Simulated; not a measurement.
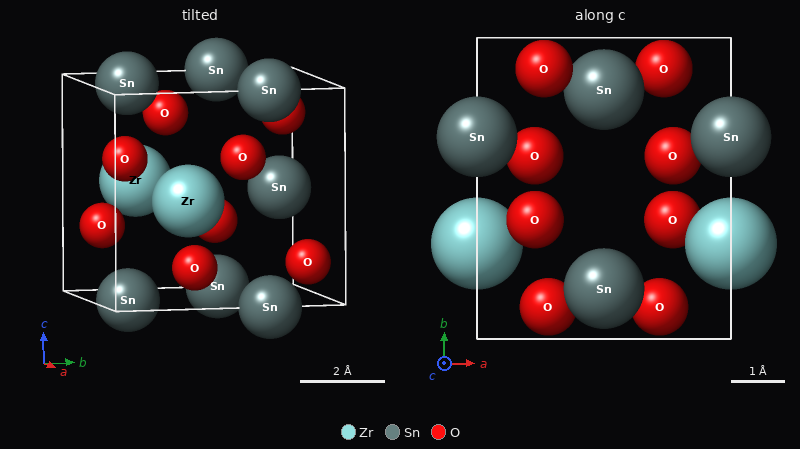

Spheres-only drawing of the structure, looking slightly off an axis and along the c axis. One conventional unit cell is outlined, and atoms on its boundary appear in each equivalent place.

ZrSn3O8, space group P2 (No. 3), a = 4.826 Å, b = 5.724 Å, c = 5.230 Å, α = 90.00°, β = 91.10°, γ = 90.00°. It goes back to a structure type filled with these elements by a generator (whether the compound takes this form wasn't checked). Earlier steps of the study, as a rule a relaxation of our own, may have changed the cell and positions, so they can lie some per cent off the listed ones. It was the input of a calculation with the program.

This one geometry was computed with an electronic-structure code (DFT, plane waves, PAW) at five levels of theory: PBE0, r2SCAN, PBE, PBE with spin-orbit coupling and HSE06. It was relaxed beforehand with r2SCAN.

> Which level gives the highest pressure at this volume, and what does that say about its equilibrium volume?

Highest: PBE (6.7 GPa) and PBE with spin-orbit coupling (6.7 GPa), which points to the largest equilibrium volume. Lowest, with the smallest volume: PBE0 (-1.8 GPa) and HSE06 (-1.7 GPa). Levels within 0.5 GPa of each other can't be told apart.

> How does the band gap change with the level of theory?

PBE with spin-orbit coupling: a gap of 2.50 eV, indirect; PBE: a gap of 2.50 eV, indirect; r2SCAN: a gap of 3.13 eV, indirect; HSE06: a gap of 4.19 eV, indirect; PBE0: a gap of 4.92 eV, indirect.

> Collect the results in a table.

| level | cutoff (eV) | k-mesh of the run's cell | gap (eV) | pressure (GPa) |
| --- | --- | --- | --- | --- |
| PBE0 | 420 | 4×4×4 | 4.92 | -1.8 |
| r2SCAN | 500 | 6×6×4 | 3.13 | 0.0 |
| PBE | 420 | 6×6×4 | 2.50 | 6.7 |
| PBE with spin-orbit coupling | 420 | 6×6×4 | 2.50 | 6.7 |
| HSE06 | 420 | 4×4×4 | 4.19 | -1.7 |

Gaps are taken on the k-mesh, the band path or extra points of each run.

Time and hardware: 5 timed runs behind this (inputs of 12 atoms) took 3.8 to 87 s of wall time each (median 11 s), on one NVIDIA H100 GPU, with 2 threads of AMD EPYC 7R13 (Zen 3). For example: r2SCAN single point, 3.8 s; PBE band structure, 5.3 s; PBE0 single point, 79 s; HSE06 single point, 87 s. Each time covers all that its run computed. The hosts were shared with other jobs. The program was a development build.
